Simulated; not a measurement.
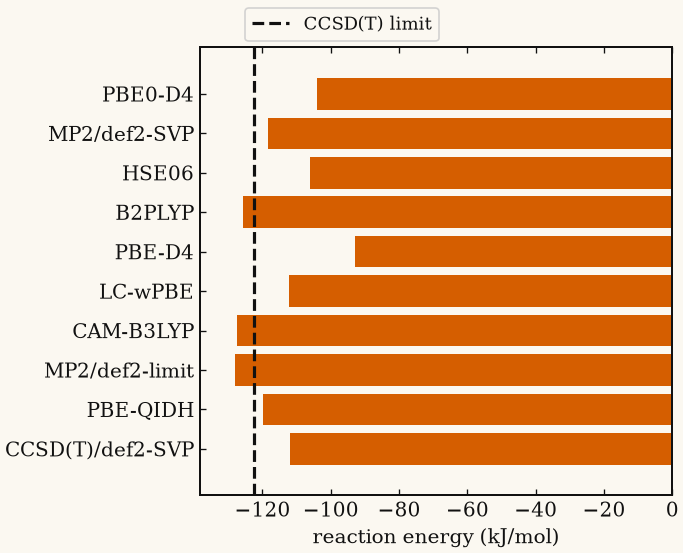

Electronic reaction energy of CH₇FOSi₂ (C[SiH2][SiH](O)F) + BH₃O (BO) → BSiH₄O₂F (BO[SiH](O)F) + CH₆Si (C[SiH3]) (SMILES in brackets) at several levels (functionals in def2-TZVPP unless a basis is named), isolated molecules at PBE0-D4 triple-zeta geometries, minima by their frequencies, no zero-point or thermal terms. The line is frozen-core CCSD(T) at the basis limit (MP2 extrapolated from triple and quadruple zeta, plus CCSD(T) less MP2 in a smaller set). B2PLYP and PBE-QIDH hold a correlation term that converges slowly with the basis, so part of the distance to the limit is basis error. No dispersion term is added to HSE06, B2PLYP, LC-wPBE, CAM-B3LYP and PBE-QIDH. The distance of MP2/def2-SVP and CCSD(T)/def2-SVP to the limit includes basis error.

> Which level comes closest to the line (CCSD(T) limit), and which misses most?

Closest PBE-QIDH (−120.0 kJ/mol), against −122.6 kJ/mol; farthest PBE-D4 (−93.0 kJ/mol).

> Give the values.

| level | kJ/mol | less CCSD(T) limit |
| --- | --- | --- |
| PBE0-D4 | −104.2 | 18.4 |
| MP2/def2-SVP | −118.3 | 4.3 |
| HSE06 | −106.0 | 16.5 |
| B2PLYP | −125.6 | −3.0 |
| PBE-D4 | −93.0 | 29.6 |
| LC-wPBE | −112.1 | 10.5 |
| CAM-B3LYP | −127.5 | −4.9 |
| MP2/def2-limit | −128.1 | −5.5 |
| PBE-QIDH | −120.0 | 2.6 |
| CCSD(T)/def2-SVP | −111.9 | 10.7 |
| CCSD(T) limit | −122.6 | 0.0 |

Known limits of this run: one conformer of each flexible molecule.
